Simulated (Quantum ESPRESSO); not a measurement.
# GaP: band edges, effective masses and transport, part 4 of 6

Aim: where do the bands of GaP have their extrema, how heavy are electrons and holes, and what Seebeck coefficient follows?

Quantum ESPRESSO 7.5; DFT PBEsol, scalar-relativistic, plane waves, GBRV ultrasoft pseudopotentials.

So far, gap on the ground-state mesh (eV): step 2 (a first look on a coarse mesh) 1.51; step 3 (relaxation) 1.49. The relaxed cell has a = 5.430 Å (conventional setting).

### 5. Bands over the whole zone

A mesh of 18×18×18 points at fixed density shows where the extrema lie and feeds the interpolation.

nscf.in

```
&CONTROL
  verbosity = 'high'
  calculation = 'nscf'
  prefix      = 'x'
  outdir      = './tmp'
  pseudo_dir  = './pseudo'
/
&SYSTEM
  nbnd = 20
  ibrav       = 0
  nat         = 2
  ntyp        = 2
  ecutwfc     = 45.0
  ecutrho     = 270.0
  occupations = 'fixed'
/
&ELECTRONS
  diago_full_acc = .true.
  diago_thr_init = 1.0d-9
  conv_thr         = 1.0d-12
  mixing_beta      = 0.7
  electron_maxstep = 100
/
ATOMIC_SPECIES
 Ga     69.7230  Ga.upf
 P      30.9738  P.upf
CELL_PARAMETERS angstrom
     0.000000000    2.714873255    2.714873255
     2.714873255    0.000000000    2.714873255
     2.714873255    2.714873255    0.000000000
ATOMIC_POSITIONS crystal
 Ga     0.000000000   0.000000000   0.000000000
 P      0.250000000   0.250000000   0.250000000
K_POINTS automatic
 18 18 18 0 0 0
```

Started as:

```sh
$ OMP_NUM_THREADS=1 mpirun -n 4 pw.x -nk 4 -in nscf.in > nscf.out
```

What it wrote:

```text
[banner, memory and clock lines left out]
Program PWSCF v.7.5

     Atomic positions and unit cell read from directory:
     ./tmp/x.save/

     Message from routine setup:
     using ibrav=0 with symmetry is DISCOURAGED, use correct ibrav instead

     G-vector sticks info

     bravais-lattice index     =            0
     lattice parameter (alat)  =       7.2554  a.u.
     unit-cell volume          =     270.0693 (a.u.)^3
     number of atoms/cell      =            2
     number of atomic types    =            2
     number of electrons       =        24.00
     number of Kohn-Sham states=           20
     kinetic-energy cutoff     =      45.0000  Ry
     charge density cutoff     =     270.0000  Ry
     Exchange-correlation= SLA  PW   PSX  PSC
                           (   1   4  10   8   0   0   0)

     celldm(1)=   7.255434  celldm(2)=   0.000000  celldm(3)=   0.000000
     celldm(4)=   0.000000  celldm(5)=   0.000000  celldm(6)=   0.000000

     crystal axes: (cart. coord. in units of alat)
               a(1) = (   0.000000   0.707107   0.707107 )
               a(2) = (   0.707107   0.000000   0.707107 )
               a(3) = (   0.707107   0.707107   0.000000 )

     reciprocal axes: (cart. coord. in units 2 pi/alat)
               b(1) = ( -0.707107  0.707107  0.707107 )
               b(2) = (  0.707107 -0.707107  0.707107 )
               b(3) = (  0.707107  0.707107 -0.707107 )

     PseudoPot. # 1 for Ga read from file:
     ./pseudo/Ga.upf
     Pseudo is Ultrasoft + core correction, Zval = 19.0
     Using radial grid of  871 points,  6 beta functions with:
                l(1) =   0
                l(2) =   0
                l(3) =   1
                l(4) =   1
                l(5) =   2
                l(6) =   2
     Q(r) pseudized with  8 coefficients,  rinner =    1.250   1.250   1.250
                                                       1.250   1.250

     PseudoPot. # 2 for P  read from file:
     ./pseudo/P.upf
     Pseudo is Ultrasoft + core correction, Zval =  5.0
     Using radial grid of  903 points,  6 beta functions with:
                l(1) =   0
                l(2) =   0
                l(3) =   1
                l(4) =   1
                l(5) =   2
                l(6) =   2
     Q(r) pseudized with  8 coefficients,  rinner =    1.300   1.300   1.300
                                                       1.300   1.300

     atomic species   valence    mass     pseudopotential
     Ga               19.00    69.72300     Ga( 1.00)
     P                 5.00    30.97380     P ( 1.00)

     24 Sym. Ops. (no inversion) found

   Cartesian axes

     site n.     atom                  positions (alat units)
         1        Ga     tau(   1) = (   0.0000000   0.0000000   0.0000000  )
         2        P      tau(   2) = (   0.3535534   0.3535534   0.3535534  )

   Crystallographic axes

     site n.     atom                  positions (cryst. coord.)
         1        Ga     tau(   1) = (  0.0000000  0.0000000  0.0000000  )
         2        P      tau(   2) = (  0.2500000  0.2500000  0.2500000  )

     number of k points=   195
                       cart. coord. in units 2pi/alat
        k(    1) = (   0.0000000   0.0000000   0.0000000), wk =   0.0003429
        k(    2) = (   0.0392837   0.0392837  -0.0392837), wk =   0.0027435
        k(    3) = (   0.0785674   0.0785674  -0.0785674), wk =   0.0027435
        k(    4) = (   0.1178511   0.1178511  -0.1178511), wk =   0.0027435
        k(    5) = (   0.1571348   0.1571348  -0.1571348), wk =   0.0027435
        k(    6) = (   0.1964186   0.1964186  -0.1964186), wk =   0.0027435
        [...]

                       cryst. coord.
        k(    1) = (   0.0000000   0.0000000   0.0000000), wk =   0.0003429
        k(    2) = (  -0.0000000  -0.0000000   0.0555556), wk =   0.0027435
        k(    3) = (  -0.0000000  -0.0000000   0.1111111), wk =   0.0027435
        k(    4) = (   0.0000000   0.0000000   0.1666667), wk =   0.0027435
        k(    5) = (  -0.0000000  -0.0000000   0.2222222), wk =   0.0027435
        k(    6) = (  -0.0000000  -0.0000000   0.2777778), wk =   0.0027435
        [...]

     Dense  grid:    20179 G-vectors     FFT dimensions: (  40,  40,  40)

     Smooth grid:    11017 G-vectors     FFT dimensions: (  32,  32,  32)

     Dynamical RAM for                 wfc:       0.42 MB

     Dynamical RAM for     wfc (w. buffer):       0.42 MB

     Dynamical RAM for           str. fact:       0.62 MB

     Dynamical RAM for           local pot:       0.00 MB

     Dynamical RAM for          nlocal pot:       0.76 MB

     Dynamical RAM for                qrad:       2.64 MB

     Dynamical RAM for          rho,v,vnew:       2.39 MB

     Dynamical RAM for           G-vectors:       1.24 MB

     Dynamical RAM for          h,s,v(r/c):       0.07 MB

     Dynamical RAM for          <psi|beta>:       0.01 MB

     Dynamical RAM for                 psi:       0.84 MB

     Dynamical RAM for                hpsi:       0.84 MB

     Dynamical RAM for                spsi:       0.84 MB

     Dynamical RAM for      wfcinit/wfcrot:       0.85 MB

     Dynamical RAM for           addusdens:      14.62 MB

     The potential is recalculated from file :
     ./tmp/x.save/charge-density

     Starting wfcs are   16 randomized atomic wfcs +    4 random wfcs

     Band Structure Calculation
     Davidson diagonalization with overlap

     Computing kpt #:     1  of    49 on this pool

     Computing kpt #:     2  of    49 on this pool

     Computing kpt #:     3  of    49 on this pool

     Computing kpt #:     4  of    49 on this pool

     Computing kpt #:     5  of    49 on this pool

     Computing kpt #:     6  of    49 on this pool

     Computing kpt #:     7  of    49 on this pool

     Computing kpt #:     8  of    49 on this pool

     Computing kpt #:     9  of    49 on this pool

     Computing kpt #:    10  of    49 on this pool

     Computing kpt #:    11  of    49 on this pool

     Computing kpt #:    12  of    49 on this pool

     Computing kpt #:    13  of    49 on this pool

     Computing kpt #:    14  of    49 on this pool

     Computing kpt #:    15  of    49 on this pool

     Computing kpt #:    16  of    49 on this pool

[...]
Computing kpt #:    42  of    49 on this pool

     Computing kpt #:    43  of    49 on this pool

     Computing kpt #:    44  of    49 on this pool

     Computing kpt #:    45  of    49 on this pool

     Computing kpt #:    46  of    49 on this pool

     Computing kpt #:    47  of    49 on this pool

     Computing kpt #:    48  of    49 on this pool

     Computing kpt #:    49  of    49 on this pool

     ethr =  1.00E-09,  avg # of iterations = 40.7

     End of band structure calculation

          k = 0.0000 0.0000 0.0000 (  1411 PWs)   bands (ev):

   -86.0833 -86.0833 -86.0833  -6.7303  -6.7303  -6.7303  -6.6251  -6.6251
    -4.8225   7.7888   7.7888   7.7888   9.6233  11.6085  11.6085  11.6085
    16.4124  17.4979  17.4979  20.1083

          k = 0.0393 0.0393-0.0393 (  1387 PWs)   bands (ev):

   -86.0830 -86.0830 -86.0830  -6.7335  -6.7293  -6.7293  -6.6251  -6.6251
    -4.7811   7.3136   7.7361   7.7361   9.9234  11.6784  11.6891  11.6891
    16.6279  17.3077  17.3077  19.8966

          k = 0.0786 0.0786-0.0786 (  1384 PWs)   bands (ev):

   -86.0830 -86.0830 -86.0828  -6.7425  -6.7263  -6.7263  -6.6251  -6.6251
    -4.6581   6.3869   7.5958   7.5958  10.2124  11.9011  11.9011  12.0483
    16.9415  16.9415  17.1791  19.5020

          k = 0.1179 0.1179-0.1179 (  1381 PWs)   bands (ev):

   -86.0830 -86.0830 -86.0826  -6.7555  -6.7220  -6.7220  -6.6250  -6.6250
    -4.4575   5.3644   7.4063   7.4063  10.1750  12.1686  12.1686  12.7734
    16.6548  16.6548  17.6895  19.4329

     [... levels at further points cut ...]
          k =-0.7071 0.3143-0.0000 (  1378 PWs)   bands (ev):

   -86.0828 -86.0828 -86.0827  -6.8356  -6.6888  -6.6672  -6.6424  -6.6153
    -1.6664   1.1360   4.1340   4.2788  12.1466  12.3913  14.1033  14.1069
    19.3859  19.6215  21.4784  21.5834

     highest occupied, lowest unoccupied level (ev):     7.7888    9.2395

     XML data file, pseudopotentials, collected wavefunctions
```

It took 18 s on 4 MPI ranks of Arm Neoverse V1, shared host; peak memory 0.08 GiB.

This step gave:

| Item | Value |
| --- | --- |
| gap on the band mesh | 1.451 eV |

### 6. Bands along a path

Eigenvalues along a path through the zone show the dispersion between the points of the mesh.

A path through the symmetry points, for the eye.

bands.in, as its differences from nscf.in of step 5:

```diff
@@ -2,3 +2,3 @@
   verbosity = 'high'
-  calculation = 'nscf'
+  calculation = 'bands'
   prefix      = 'x'
@@ -33,3 +33,12 @@
  P      0.250000000   0.250000000   0.250000000
-K_POINTS automatic
- 18 18 18 0 0 0
+K_POINTS crystal
+ 50
+   0.000000000  0.000000000  0.000000000 1
+  -0.062500000 -0.062500000  0.000000000 1
+  -0.125000000 -0.125000000  0.000000000 1
+  -0.187500000 -0.187500000  0.000000000 1
+  -0.250000000 -0.250000000  0.000000000 1
+  -0.312500000 -0.312500000  0.000000000 1
+  -0.375000000 -0.375000000  0.000000000 1
+  -0.437500000 -0.437500000  0.000000000 1
+      [... 42 more points cut here ...]
```

Started as:

```sh
$ OMP_NUM_THREADS=1 mpirun -n 4 pw.x -nk 4 -in bands.in > bands.out
```

What it wrote:

```text
[banner, memory and clock lines left out]
Program PWSCF v.7.5

     Atomic positions and unit cell read from directory:
     ./tmp/x.save/

     Message from routine setup:
     using ibrav=0 with symmetry is DISCOURAGED, use correct ibrav instead

     G-vector sticks info

     bravais-lattice index     =            0
     lattice parameter (alat)  =       7.2554  a.u.
     unit-cell volume          =     270.0693 (a.u.)^3
     number of atoms/cell      =            2
     number of atomic types    =            2
     number of electrons       =        24.00
     number of Kohn-Sham states=           20
     kinetic-energy cutoff     =      45.0000  Ry
     charge density cutoff     =     270.0000  Ry
     Exchange-correlation= SLA  PW   PSX  PSC
                           (   1   4  10   8   0   0   0)

     celldm(1)=   7.255434  celldm(2)=   0.000000  celldm(3)=   0.000000
     celldm(4)=   0.000000  celldm(5)=   0.000000  celldm(6)=   0.000000

     crystal axes: (cart. coord. in units of alat)
               a(1) = (   0.000000   0.707107   0.707107 )
               a(2) = (   0.707107   0.000000   0.707107 )
               a(3) = (   0.707107   0.707107   0.000000 )

     reciprocal axes: (cart. coord. in units 2 pi/alat)
               b(1) = ( -0.707107  0.707107  0.707107 )
               b(2) = (  0.707107 -0.707107  0.707107 )
               b(3) = (  0.707107  0.707107 -0.707107 )

     PseudoPot. # 1 for Ga read from file:
     ./pseudo/Ga.upf
     Pseudo is Ultrasoft + core correction, Zval = 19.0
     Using radial grid of  871 points,  6 beta functions with:
                l(1) =   0
                l(2) =   0
                l(3) =   1
                l(4) =   1
                l(5) =   2
                l(6) =   2
     Q(r) pseudized with  8 coefficients,  rinner =    1.250   1.250   1.250
                                                       1.250   1.250

     PseudoPot. # 2 for P  read from file:
     ./pseudo/P.upf
     Pseudo is Ultrasoft + core correction, Zval =  5.0
     Using radial grid of  903 points,  6 beta functions with:
                l(1) =   0
                l(2) =   0
                l(3) =   1
                l(4) =   1
                l(5) =   2
                l(6) =   2
     Q(r) pseudized with  8 coefficients,  rinner =    1.300   1.300   1.300
                                                       1.300   1.300

     atomic species   valence    mass     pseudopotential
     Ga               19.00    69.72300     Ga( 1.00)
     P                 5.00    30.97380     P ( 1.00)

     24 Sym. Ops. (no inversion) found

   Cartesian axes

     site n.     atom                  positions (alat units)
         1        Ga     tau(   1) = (   0.0000000   0.0000000   0.0000000  )
         2        P      tau(   2) = (   0.3535534   0.3535534   0.3535534  )

   Crystallographic axes

     site n.     atom                  positions (cryst. coord.)
         1        Ga     tau(   1) = (  0.0000000  0.0000000  0.0000000  )
         2        P      tau(   2) = (  0.2500000  0.2500000  0.2500000  )

     number of k points=    50
                       cart. coord. in units 2pi/alat
        k(    1) = (   0.0000000   0.0000000   0.0000000), wk =   0.0400000
        k(    2) = (   0.0000000   0.0000000  -0.0883883), wk =   0.0400000
        k(    3) = (   0.0000000   0.0000000  -0.1767767), wk =   0.0400000
        k(    4) = (  -0.0000000   0.0000000  -0.2651650), wk =   0.0400000
        k(    5) = (   0.0000000   0.0000000  -0.3535534), wk =   0.0400000
        k(    6) = (   0.0000000  -0.0000000  -0.4419417), wk =   0.0400000
        [...]

                       cryst. coord.
        k(    1) = (   0.0000000   0.0000000   0.0000000), wk =   0.0400000
        k(    2) = (  -0.0625000  -0.0625000   0.0000000), wk =   0.0400000
        k(    3) = (  -0.1250000  -0.1250000   0.0000000), wk =   0.0400000
        k(    4) = (  -0.1875000  -0.1875000   0.0000000), wk =   0.0400000
        k(    5) = (  -0.2500000  -0.2500000   0.0000000), wk =   0.0400000
        k(    6) = (  -0.3125000  -0.3125000   0.0000000), wk =   0.0400000
        [...]

     Dense  grid:    20179 G-vectors     FFT dimensions: (  40,  40,  40)

     Smooth grid:    11017 G-vectors     FFT dimensions: (  32,  32,  32)

     Dynamical RAM for                 wfc:       0.42 MB

     Dynamical RAM for     wfc (w. buffer):       0.42 MB

     Dynamical RAM for           str. fact:       0.62 MB

     Dynamical RAM for           local pot:       0.00 MB

     Dynamical RAM for          nlocal pot:       0.76 MB

     Dynamical RAM for                qrad:       2.64 MB

     Dynamical RAM for          rho,v,vnew:       2.39 MB

     Dynamical RAM for           G-vectors:       1.24 MB

     Dynamical RAM for          h,s,v(r/c):       0.07 MB

     Dynamical RAM for          <psi|beta>:       0.01 MB

     Dynamical RAM for                 psi:       0.84 MB

     Dynamical RAM for                hpsi:       0.84 MB

     Dynamical RAM for                spsi:       0.84 MB

     Dynamical RAM for      wfcinit/wfcrot:       0.85 MB

     Dynamical RAM for           addusdens:      14.62 MB

     The potential is recalculated from file :
     ./tmp/x.save/charge-density

     Starting wfcs are   16 randomized atomic wfcs +    4 random wfcs

     Band Structure Calculation
     Davidson diagonalization with overlap

     Computing kpt #:     1  of    13 on this pool

     Computing kpt #:     2  of    13 on this pool

     Computing kpt #:     3  of    13 on this pool

     Computing kpt #:     4  of    13 on this pool

     Computing kpt #:     5  of    13 on this pool

     Computing kpt #:     6  of    13 on this pool

     Computing kpt #:     7  of    13 on this pool

     Computing kpt #:     8  of    13 on this pool

     Computing kpt #:     9  of    13 on this pool

     Computing kpt #:    10  of    13 on this pool

     Computing kpt #:    11  of    13 on this pool

     Computing kpt #:    12  of    13 on this pool

     Computing kpt #:    13  of    13 on this pool

     ethr =  1.00E-09,  avg # of iterations = 37.3

     End of band structure calculation

          k = 0.0000 0.0000 0.0000 (  1411 PWs)   bands (ev):

   -86.0833 -86.0833 -86.0833  -6.7303  -6.7303  -6.7303  -6.6251  -6.6251
    -4.8225   7.7888   7.7888   7.7888   9.6233  11.6085  11.6085  11.6085
    16.4124  17.4979  17.4979  20.1083

          k = 0.0000 0.0000-0.0884 (  1387 PWs)   bands (ev):

   -86.0830 -86.0830 -86.0830  -6.7371  -6.7278  -6.7278  -6.6261  -6.6242
    -4.7527   7.2300   7.5881   7.5881  10.1520  11.4143  11.8836  11.8836
    16.7461  16.8861  17.5592  20.2496

          k = 0.0000 0.0000-0.1768 (  1387 PWs)   bands (ev):

   -86.0830 -86.0830 -86.0829  -6.7548  -6.7206  -6.7206  -6.6295  -6.6217
    -4.5463   6.2283   7.1186   7.1186  10.7417  11.2284  12.5750  12.5750
    15.7826  17.7131  17.7415  20.6728

          k =-0.0000 0.0000-0.2652 (  1375 PWs)   bands (ev):

   -86.0829 -86.0829 -86.0826  -6.7782  -6.7097  -6.7097  -6.6352  -6.6180
    -4.2116   5.1574   6.5731   6.5731  10.3180  11.6630  13.4880  13.4880
    15.1708  18.0404  18.9787  21.3720

     [... levels at further points cut ...]
          k = 0.0000 0.0000-0.7071 (  1362 PWs)   bands (ev):

   -86.0826 -86.0826 -86.0825  -6.8552  -6.6640  -6.6611  -6.6611  -6.6021
    -1.7635   0.9287   5.0387   5.0387   9.2826   9.4932  18.4047  18.4047
    18.9567  20.1003  20.6640  20.6640

     XML data file, pseudopotentials, collected wavefunctions
```

Wall time 5.2 s (4 MPI ranks); peak memory 0.08 GiB.

The electronic bands at the labelled points (eV, zero at the Fermi or highest occupied level of the dense run; v1 is the highest filled band, c1 the lowest empty one):

| point | v3 | v2 | v1 | c1 | c2 | c3 | c4 |
| --- | --- | --- | --- | --- | --- | --- | --- |
| Γ | 0.00 | 0.00 | 0.00 | 1.83 | 3.82 | 3.82 | 3.82 |
| X | -6.86 | -2.75 | -2.75 | 1.49 | 1.70 | 10.62 | 10.62 |
| U | -6.64 | -4.05 | -2.31 | 2.06 | 4.74 | 8.21 | 8.22 |
| jump to K | -6.64 | -4.05 | -2.31 | 2.06 | 4.74 | 8.21 | 8.22 |
| Γ | 0.00 | 0.00 | 0.00 | 1.83 | 3.82 | 3.82 | 3.82 |
| L | -6.76 | -1.15 | -1.15 | 1.62 | 4.64 | 4.64 | 8.11 |
| W | -6.64 | -3.68 | -3.53 | 4.60 | 4.87 | 6.02 | 6.05 |
| X | -6.86 | -2.75 | -2.75 | 1.49 | 1.70 | 10.62 | 10.62 |

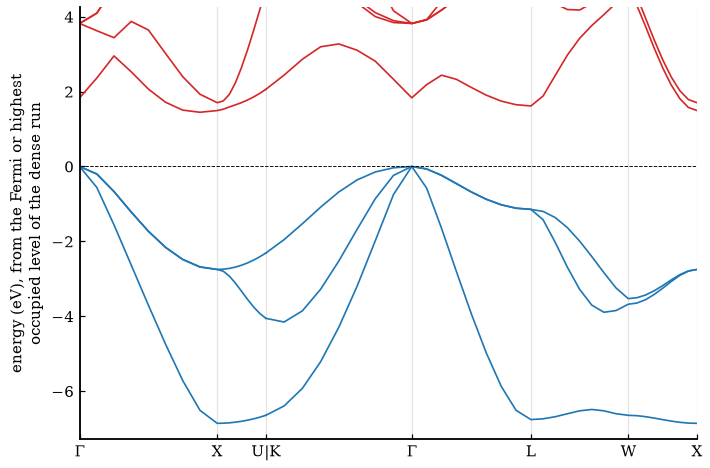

Electronic bands along the path; lines of filled and empty bands in two colours.

The path shows an indirect gap of 1.45 eV (valence top at Γ, conduction bottom between Γ and X). The least direct gap is 1.83 eV.

(Part 4 of 6 ends here.)

[Launcher and loader lines and one remark on files are left out of these logs.]

[Logs are printed without paths, hosts, clocks, repeated set-up lines and the standing remarks that a program may print on its own settings, such as how far it seeks lower states.]

[Hosts, paths, dates, database ids (printed as entryN), source tags and the programs' standing remarks are cut or masked in the printed files.]
